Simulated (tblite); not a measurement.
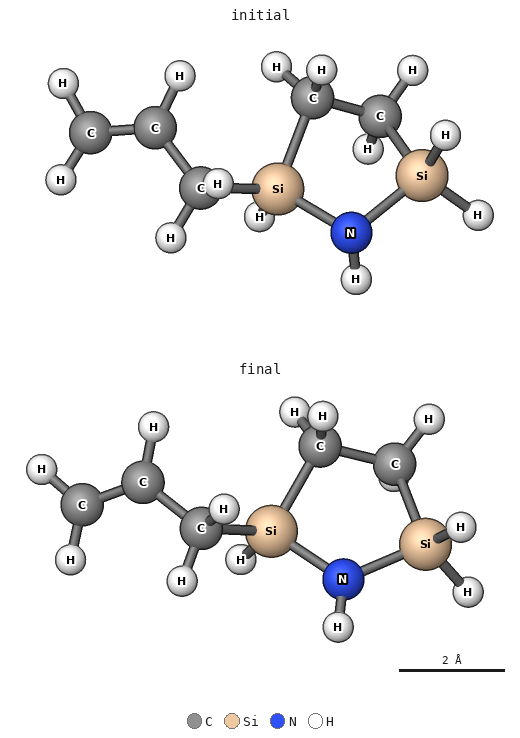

The structure of C5H13NSi2 before (top) and after (bottom) a relaxation, at one scale.

A ball-and-stick model, seen at a tilt.

Level of theory: tblite 0.8.0, GFN2-xTB geometry optimisation, gas phase. 

What changed between the two?

Answer. After 130 geometry steps the energy has fallen by 0.877 eV. An H atom moves most after the best rigid fit: 0.79 Å. By element the largest moves are H 0.79 Å, N 0.40 Å, C 0.38 Å, Si 0.33 Å. Among the contacts that change: N–Si 1.802 → 1.733 Å, H–N 1.056 → 1.004 Å, C–Si 1.864 → 1.907 Å, H–Si 1.446 → 1.474 Å. Among the angles between lasting bonds that change: Si–N–H 104.4° → 121.6°, Si–N–Si 101.3° → 117.5°, Si–N–H 107.9° → 120.8°. Among other motions, torsion angles change about C–Si by about 20°, C–Si by about 20°. The run took 1.2 s on 1 thread of Intel(R) Xeon(R) Platinum 8488C, on a shared host.
